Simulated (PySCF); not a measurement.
**NMR shielding calculation, with input and output: CH9GeNSi**

- system: CH9GeNSi, SMILES [CH3][GeH2][NH][SiH3]
- method: GIAO PBE0/pcSseg-1 NMR shielding, non-relativistic, gas phase (PySCF 2.14.0)

The geometry comes from this level: GFN2-xTB, MD frame at 250 fs, 200 K. It belongs to a series of runs on one base structure; here: MD frame at 250 fs, 200 K. Figures and captions count atoms from 1; the log counts them from 0 in places.

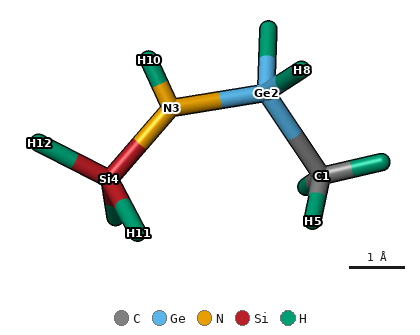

Figure 1. The input geometry (stick view, seen at a tilt; atoms are numbered from 1 in the order of the input). Sticks mark near contacts. Bond lengths as drawn: C–Ge 1.95 Å, C–H 1.06 to 1.12 Å, Ge–H 1.47 to 1.57 Å, Ge–N 1.81 Å, H–N 0.98 Å, H–Si 1.47 to 1.57 Å and N–Si 1.72 Å.

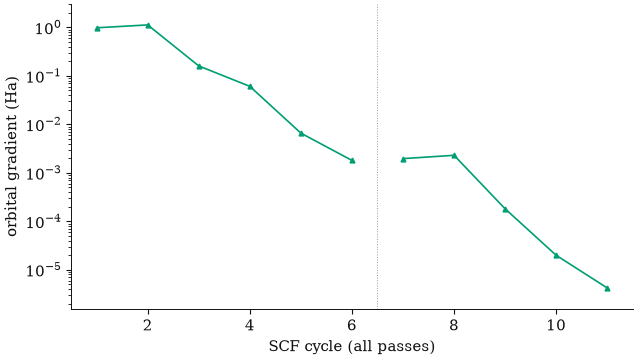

Figure 2. Convergence of the self-consistent field: orbital gradient against the SCF cycle. The dotted line marks the change from a coarse to the final integration grid. The first 6 cycles use a coarse grid, the final grid takes over at cycle 7, and the field converges after 11 cycles in all.

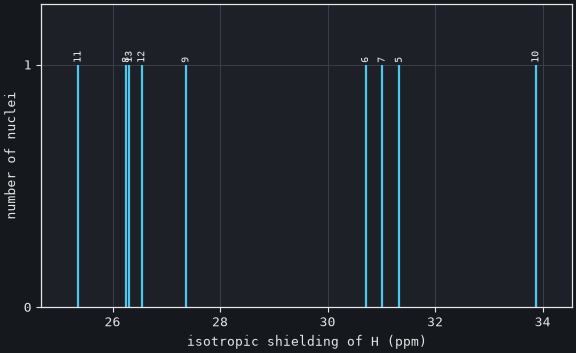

Figure 3. Isotropic shieldings of the hydrogen nuclei in this fixed geometry, labelled by atom number; shielding grows to the right, so chemical shift grows to the left. The least shielded is H11 (25.4 ppm), the most shielded H10 (33.9 ppm).

These pictures come from the run below.

Input:
```
{"job": {"kind": "nmr", "xc": "PBE0", "basis": "pcSseg-1", "pop": false}, "charge": 0, "multiplicity": 1}
C     -2.184800     0.506600    -0.404500
Ge    -0.931300    -0.984000    -0.274600
N      0.764500    -0.598000     0.221400
Si     1.679000     0.826600     0.529100
H     -2.108200     1.067900     0.496400
H     -3.224600     0.120700    -0.535300
H     -1.975300     1.083300    -1.298800
H     -1.455200    -1.935000     0.863300
H     -0.840100    -1.754500    -1.525000
H      1.297600    -1.376800    -0.034000
H      1.071100     1.280900     1.905400
H      3.062700     0.329600     0.534200
H      1.417300     1.906100    -0.477700
```

The first line tells a small driver script what to run in PySCF; the rest is the geometry in Å.

Launched with:
```bash
OMP_NUM_THREADS=1 python <driver script> task.json out
```

The program's output:
```
coarse grid: 46376 points
cycle   1  E = -2463.9330316939  dE = -5.989e-01  |g| = 9.812e-01  |ddm| = 3.214e+00
cycle   2  E = -2463.8502720001  dE =  8.276e-02  |g| = 1.124e+00  |ddm| = 1.198e+00
cycle   3  E = -2464.0235363123  dE = -1.733e-01  |g| = 1.603e-01  |ddm| = 8.432e-01
cycle   4  E = -2464.0284860922  dE = -4.950e-03  |g| = 6.078e-02  |ddm| = 1.623e-01
cycle   5  E = -2464.0290970431  dE = -6.110e-04  |g| = 6.587e-03  |ddm| = 4.767e-02
cycle   6  E = -2464.0291069690  dE = -9.926e-06  |g| = 1.804e-03  |ddm| = 7.672e-03
final grid: 95512 points
cycle   7  E = -2464.0290856327  dE =  1.404e-07  |g| = 1.964e-03  |ddm| = 3.443e-03
cycle   8  E = -2464.0290852305  dE =  4.022e-07  |g| = 2.298e-03  |ddm| = 3.452e-03
cycle   9  E = -2464.0290865704  dE = -1.340e-06  |g| = 1.812e-04  |ddm| = 1.890e-03
cycle  10  E = -2464.0290865750  dE = -4.658e-09  |g| = 1.991e-05  |ddm| = 1.221e-04
cycle  11  E = -2464.0290865751  dE = -6.457e-11  |g| = 4.219e-06  |ddm| = 1.900e-05
converged SCF energy = -2464.0290865751

GIAO shielding tensors (ppm)
atom      isotropic    diamagn.    paramagn.     s11        s22        s33       span
  0 C      192.263     252.176     -59.913    182.446    192.778    201.567     19.121
  1 Ge    1388.983    2755.573   -1366.590   1264.768   1368.337   1533.844    269.076
  2 N      282.393     325.693     -43.300    252.694    262.843    331.641     78.948
  3 Si     400.923     879.912    -478.988    356.476    388.884    457.410    100.933
  4 H       31.334      31.792      -0.458     25.945     29.295     38.762     12.817
  5 H       30.706      27.691       3.015     25.878     27.105     39.136     13.258
  6 H       31.014      30.848       0.166     25.920     28.264     38.858     12.938
  7 H       26.257      28.451      -2.195     19.275     22.331     37.164     17.890
  8 H       27.365      30.220      -2.855     19.931     22.808     39.357     19.426
  9 H       33.874      35.052      -1.177     22.104     31.696     47.824     25.720
 10 H       25.359      28.453      -3.094     21.581     23.770     30.727      9.146
 11 H       26.544      29.087      -2.543     23.020     24.611     32.001      8.982
 12 H       26.311      29.797      -3.486     22.619     24.999     31.315      8.696
```

Key numbers:

| quantity | value |
| --- | --- |
| outcome | converged |
| total energy | −2464.029087 hartree |
| HOMO | −6.90 eV |
| LUMO | 0.21 eV |
| dipole moment | 0.97 D |
| isotropic shielding, C | 192.3 ppm |
| isotropic shielding, Ge | 1389.0 ppm |
| isotropic shielding, N | 282.4 ppm |
| isotropic shielding, Si | 400.9 ppm |
| isotropic shielding, H | 25.4 to 33.9 ppm |
| hardware | 1 CPU thread, shared host |
| wall time | 23 s |
| peak memory | 0.67 GiB |

Remarks:

Spin–orbit coupling is left out, which matters for the heavy atoms.

Hardware: one thread of AMD EPYC. The machine was shared with other jobs.
